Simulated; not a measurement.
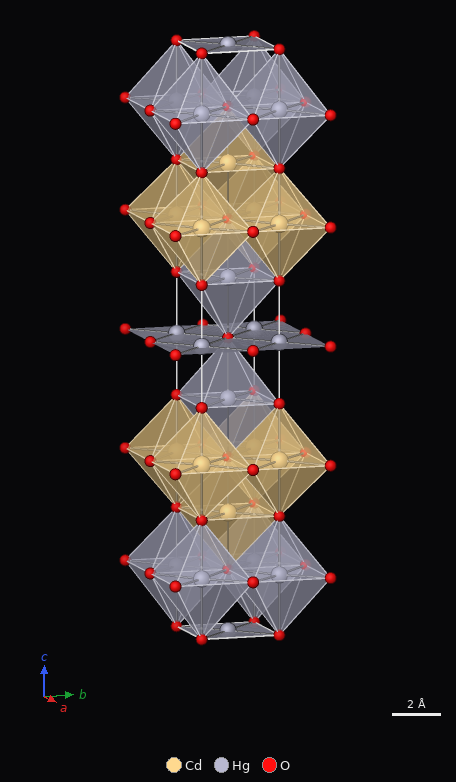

Figure 1. The input geometry (polyhedral view of the cell 2 times as large as that of the calculation, set on its symmetry axes, seen slightly off an axis; polyhedra are completed across the faces of the cell). An atom can appear more than once, as a periodic image.

# Cd2Hg3O5: phonon calculation

- system: Cd2Hg3O5 (I4/mmm, 10 atoms in the cell)
- method: DFT PBE, scalar-relativistic, plane waves, PAW

The structure was made by a generator, so it may or may not be a known phase. The run did not end well.

Input file
```yaml
crystal:
  lattice:
    - [-1.7035555545, 1.7035555545, 12.4185815485]
    - [1.7035555545, -1.7035555545, 12.4185815485]
    - [1.7035555545, 1.7035555545, -12.4185815485]
  atoms:
    - { symbol: Cd, position: [0.7018107345, 0.7018107345, 0.0] }
    - { symbol: Cd, position: [0.2981892655, 0.2981892655, 0.0] }
    - { symbol: Hg, position: [0.8969803384, 0.8969803384, 0.0] }
    - { symbol: Hg, position: [0.5, 0.5, 0.0] }
    - { symbol: Hg, position: [0.1030196616, 0.1030196616, 0.0] }
    - { symbol: O, position: [0.0, 0.0, 0.0] }
    - { symbol: O, position: [0.6050105247, 0.6050105247, 0.0] }
    - { symbol: O, position: [0.2032345007, 0.2032345007, 0.0] }
    - { symbol: O, position: [0.7967654993, 0.7967654993, 0.0] }
    - { symbol: O, position: [0.3949894753, 0.3949894753, 0.0] }
basis:
  ecutwfc: 420
kpoints:
  mp_grid: { grid: [16, 16, 16] }
hamiltonian:
  xc: pbe
scf:
  occupations: { method: fermi_dirac, width: 0.15 }
output:
  eigenvalues: true
phonons:
  method: dfpt
  eigenvectors: true
```

Hardware: 4 threads of Arm Neoverse V2, 24 GiB of memory available, shared host.

Launch command:
```bash
dft run input.yaml --threads 4 --pin off --max-ram 8192MiB --backend cpu --events-out ev --progress --plain --runs-dir out
```

Output
```
band count auto-derived: 79 (N_el = 130.0; filled up to band 65; 78 by the electrons, moments and atoms)
zone centre: on kpoints.mp_grid the ground state, and the responses unless they are solved on pairs of k-points, stand on 621 of the mesh's 4096 k-points, reduced under 4 symmetry operations, with k and −k counted as one. Each operation leaves every solved displacement unchanged or reverses it
Engine: dft, aarch64-unknown-linux-gnu
Pseudopotentials: kind: paw
Pseudopotential: Cd, paw, valence charge 20, recommended cutoff 420 eV (normal), Cd.paw
Pseudopotential: Hg, paw, valence charge 20, recommended cutoff 420 eV (normal), Hg.paw
Pseudopotential: O, paw, valence charge 6, recommended cutoff 420 eV (normal), O.paw
Functional definition: PBE
  parameter kappa = 0.804
  parameter beta = 0.06672455060314922
  exchange = pbe_x(kappa = kappa, mu = beta*pi^2/3)
  correlation = pbe_c(beta = beta)
Crystal: 10 atoms, lattice volume = 144.160 Å³
Basis set: ecut = 420 eV, 2825 PW (Γ), exchange–correlation on 180×180×180 points (8 copies of the dense FFT grid, shifted against one another)
Bands: 79, of which v1, the nominal top of the filled ones, is band 65 counted from 1 (64 counted from 0)
Symmetry: 16 space group operations
k-points: 621 of 4096 (irreducible under 4 space group operations, time reversal used)
Non-local potential: Cd, projectors of the file, l = 0: 3, l = 1: 2, l = 2: 2, l = 3: 1
Non-local potential: Hg, projectors of the file, l = 0: 3, l = 1: 2, l = 2: 2, l = 3: 1
Non-local potential: O, projectors of the file, l = 0: 2, l = 1: 2, l = 2: 1
PAW form: soft (Blöchl's): semilocal exchange-correlation on the pseudo side does not see the compensation charge
PAW one-centre angular grid: Cd, 590 points (default); XC on 64 Gauss nodes
PAW one-centre angular grid: Hg, 590 points (default); XC on 64 Gauss nodes
PAW one-centre angular grid: O, 110 points (default); XC on 64 Gauss nodes
Initial density: superposition of atomic densities (neutral atoms: chi_scale 0, normalization atom), corrected by the library's trained network
Initial wavefunctions: pseudopotential atomic-orbital guess
Functional: x = pbe(κ = 0.804, μ = 0.2195149727645171), c = pbe(β = 0.06672455060314922)
SCF iter   1: F=—  HF=-60778.881231 eV  |F-HF|=—  |Δ(HF+E_count)|=         —  Δρ=2.71e-3  dr2=5.10e-2  ethr=1.77e-3  ⟨swp⟩=5.1  Hψ=159938  notcnv=0  defer=503
preconditioner: auto → Kerker (q_TF=auto, 2.682 Å⁻¹)  [metal: Δε(μ)=0.038 eV  Ē_g=12.584 eV  σ=0.150 eV  W_gap=0.06  n_scr=54 (ndim 8)  ℏωp=29.3 eV  f_vac=0.004  D(μ)=1.27/eV (n_scr^D=4)]
SCF iter   2: F=—  HF=-60778.882284 eV  |F-HF|=—  |Δ(HF+E_count)|=   1.05e-3  Δρ=1.51e-3  dr2=3.36e-2  ethr=3.93e-5  ⟨swp⟩=1.3  Hψ=56818  notcnv=0  defer=504
SCF iter   3: F=—  HF=-60778.880041 eV  |F-HF|=—  |Δ(HF+E_count)|=   2.24e-3  Δρ=5.37e-4  dr2=1.15e-2  ethr=2.59e-5  ⟨swp⟩=1.0  Hψ=46825  notcnv=0  defer=504
SCF iter   4: F=—  HF=-60778.878640 eV  |F-HF|=—  |Δ(HF+E_count)|=   1.40e-3  Δρ=4.02e-4  dr2=1.54e-3  ethr=8.84e-6  ⟨swp⟩=1.0  Hψ=46825  notcnv=0  defer=504
SCF iter   5: F=—  HF=-60778.878471 eV  |F-HF|=—  |Δ(HF+E_count)|=   1.68e-4  Δρ=1.67e-4  dr2=9.28e-5  ethr=1.19e-6  ⟨swp⟩=1.7  Hψ=50317  notcnv=0  defer=504
SCF iter   6: F=—  HF=-60778.878484 eV  |F-HF|=—  |Δ(HF+E_count)|=   1.24e-5  Δρ=7.09e-5  dr2=7.91e-6  ethr=7.14e-8  ⟨swp⟩=2.3  Hψ=71503  notcnv=0  defer=504
SCF iter   7: F=—  HF=-60778.878394 eV  |F-HF|=—  |Δ(HF+E_count)|=   8.98e-5  Δρ=2.37e-5  dr2=1.14e-6  ethr=6.08e-9  ⟨swp⟩=2.0  Hψ=78875  notcnv=0  defer=553
SCF iter   8: F=—  HF=-60778.878394 eV  |F-HF|=—  |Δ(HF+E_count)|=   1.60e-7  Δρ=7.77e-6  dr2=2.22e-7  ethr=8.78e-10  ⟨swp⟩=2.0  Hψ=73245  notcnv=0  defer=553
SCF iter   9: F=—  HF=-60778.878394 eV  |F-HF|=—  |Δ(HF+E_count)|=   1.27e-8  Δρ=2.24e-6  dr2=2.17e-8  ethr=1.71e-10  ⟨swp⟩=2.1  Hψ=67931  notcnv=0  defer=553
SCF iter  10: F=—  HF=-60778.878394 eV  |F-HF|=—  |Δ(HF+E_count)|=   2.66e-9  Δρ=7.43e-7  dr2=2.99e-9  ethr=1.67e-11  ⟨swp⟩=2.3  Hψ=68479  notcnv=0  defer=553
SCF iter  11: F=—  HF=-60778.878394 eV  |F-HF|=—  |Δ(HF+E_count)|=  2.04e-10  Δρ=3.35e-7  dr2=4.20e-10  ethr=2.30e-12  ⟨swp⟩=2.8  Hψ=73389  notcnv=0  defer=553
SCF iter  12: F=—  HF=-60778.878394 eV  |F-HF|=—  |Δ(HF+E_count)|=  2.91e-11  Δρ=1.58e-7  dr2=5.85e-11  ethr=1.00e-12  ⟨swp⟩=1.0  Hψ=46825  notcnv=0  defer=553
SCF iter  13: F=—  HF=-60778.878394 eV  |F-HF|=—  |Δ(HF+E_count)|=  2.18e-11  Δρ=5.48e-8  dr2=1.63e-11  ethr=1.00e-12  ⟨swp⟩=10.3  Hψ=229257  notcnv=0
SCF iter  14: F=-60778.878394 eV  HF=-60778.878394 eV  |F-HF|=1.46e-11  |Δ(HF+E_count)|=  2.91e-11  Δρ=1.67e-8  dr2=2.18e-12  ethr=1.00e-12  ⟨swp⟩=4.0  Hψ=157480  notcnv=0
SCF 1 converged in 14 iterations: F = -60778.878394 eV  dr2 = 2.18e-12
  greatest PAW one-centre occupation: 1.000 electrons in one spin orbital (limit 2), on the Hg atom at site 4 (counted from 0), in its partial waves of l = 0
```

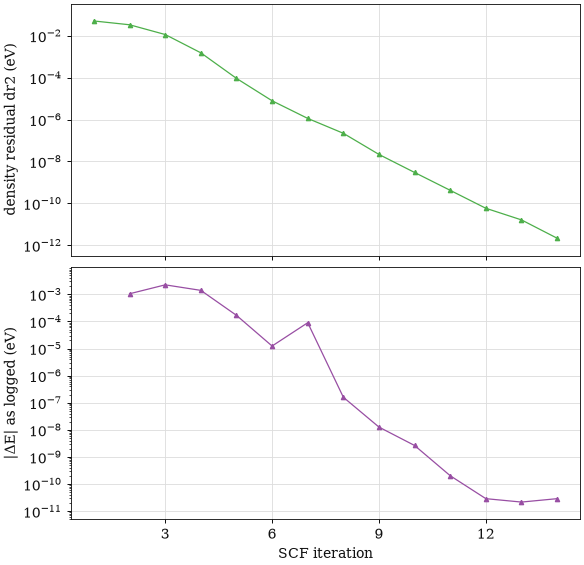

Figure 2. Convergence of the self-consistent field: density residual dr2 and size of the energy change against the SCF iteration. The run ended after 14 iterations.

```
DFPT response loops at Γ: preconditioner auto → Kerker (q_TF=auto, 2.682 Å⁻¹) (partly filled bands, converged f_vac=0.003); β = 1.00, the filter's whole step (`scf.mixing.beta` (0.50) is not read by the response loops under this deck's `scf.mixing.preconditioner`; to damp them name `kerker` or `kerker_dos`, under which they read `scf.mixing.beta`, and type it under 1.00, their step now; both keys bind the ground state too); Broyden in place of MSR1
the run's response loops start from zero, take more passes and end by a threshold: the memory limit or budget leaves too little room for the subspace of the ground state's own states beside the solves, or none could be made (phonons.method)
```

Outcome

| quantity | value |
| --- | --- |
| outcome | stopped at the time limit |
| space group (tolerance 0.01 Å) | I4/mmm (139) |
| wall time | 37 min (CPU time 2.5 h) |
| peak memory | 7.8 GiB |

The run was cut off by its time limit, so the output is incomplete. Results for this metal are sensitive to the k-point mesh.
